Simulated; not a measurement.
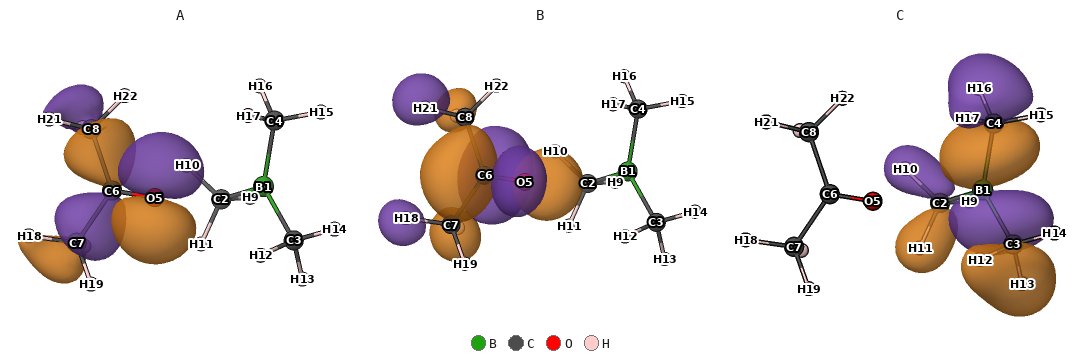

*C3H9B···C3H6O. Three frontier orbitals at ±0.1 Å⁻³ᐟ² (orange and purple are the two phases), in no order.*

The reactant side of a reaction path; geometry: PBE0-D4/def2-TZVP.

All numbers below come from an electronic-structure code, RKS PBE0-D4/def2-TZVPP.

```xyz
23

B    -1.4730   -0.8620    0.3281
C    -0.2884   -1.7674   -0.1684
C    -2.5575   -0.3864   -0.6971
C    -1.5585   -0.4260    1.8318
O     0.1693    1.7268   -0.3313
C     1.3048    1.3200   -0.3846
C     1.9729    1.0069   -1.6949
C     2.1252    1.0979    0.8567
H    -0.6239   -2.8061   -0.0258
H     0.6290   -1.6700    0.4188
H    -0.0605   -1.6668   -1.2329
H    -2.1476    0.5298   -1.1472
H    -2.7173   -1.0844   -1.5239
H    -3.5207   -0.1182   -0.2574
H    -2.5767   -0.4494    2.2303
H    -0.8945   -0.9698    2.5084
H    -1.2549    0.6304    1.8546
H     2.9623    1.4684   -1.7489
H     1.3532    1.3431   -2.5239
H     2.1223   -0.0747   -1.7691
H     2.9076    1.8617    0.9097
H     1.4971    1.1668    1.7428
H     2.6297    0.1291    0.8240
```

Which picture is the HOMO−1, the HOMO and the LUMO?

Answer. C is the HOMO−1 (−8.24 eV). Its weight (Hirshfeld) is mainly on C4 (about 25 %), C3 (about 25 %) and B1 (about 20 %). A is the HOMO (−7.36 eV). Its weight (Hirshfeld) is mainly on O5 (about 60 %), C6 (about 10 %), C8 (about 10 %) and C7 (about 10 %). B is the LUMO (−0.50 eV). By Hirshfeld shares it lies mainly on C6 (about 40 %), O5 (about 30 %), C7 (about 5 %) and C8 (about 5 %); π-antibonding (π*) across C6–O5.

What is the HOMO–LUMO gap?

Answer. 6.86 eV between the orbital energies.

Cost: the PBE0-D4/def2-TZVPP run behind this (23 atoms in its input) took 6.5 s (wall time) on one NVIDIA H100 GPU, with 4 threads of AMD EPYC 7R13. The command was `dft run in.yaml --threads 4 --pin off --events-out ev --progress --plain --max-ram 66560MiB --backend cuda --devices 0, --max-vram 37GiB`. The host and GPU were shared with other jobs. The program was a development build.
